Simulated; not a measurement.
# Layer-resolved density of states of three layers of 1T-NiI₂

The density of states of three layers of 1T-NiI₂, projected onto the atoms of each layer (PBE-D4, 18 × 18 k-points in the plane). Symbols along the top name the layers, the dashed line is the valence edge. The brightest or darkest 1 % of values share one colour.

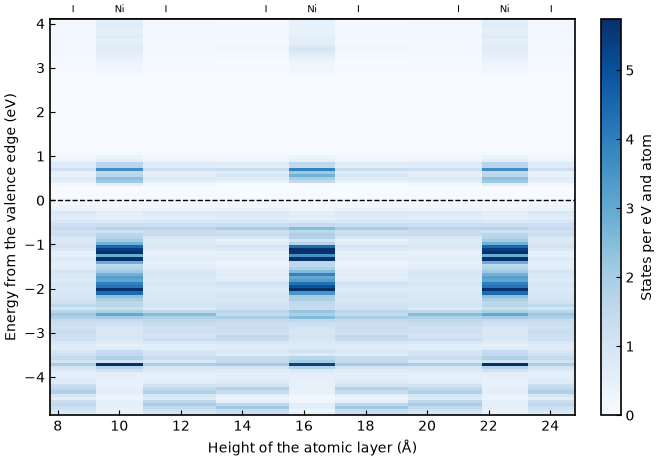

On this mesh of k-points the gap is 0.33 eV, and no layer has states in it. In the top 1 eV of the valence band the Ni layers at 10.0, 16.3 and 22.5 Å have the most states per atom (1.04 per eV), in the lowest 1 eV of the conduction band the Ni layers at 10.0, 16.3 and 22.5 Å (1.10). Spin–orbit coupling is left out. Whether such a sheet can be made isn't tested here.

Values given without a source come from calculations.

Measured cost: 3 min on 4 threads of Arm Neoverse V2, shared host (SCF and DOS, PBE-D4, spin-polarised, NiI2, 9 atoms, k-mesh 18×18×1, cutoff 420 eV).
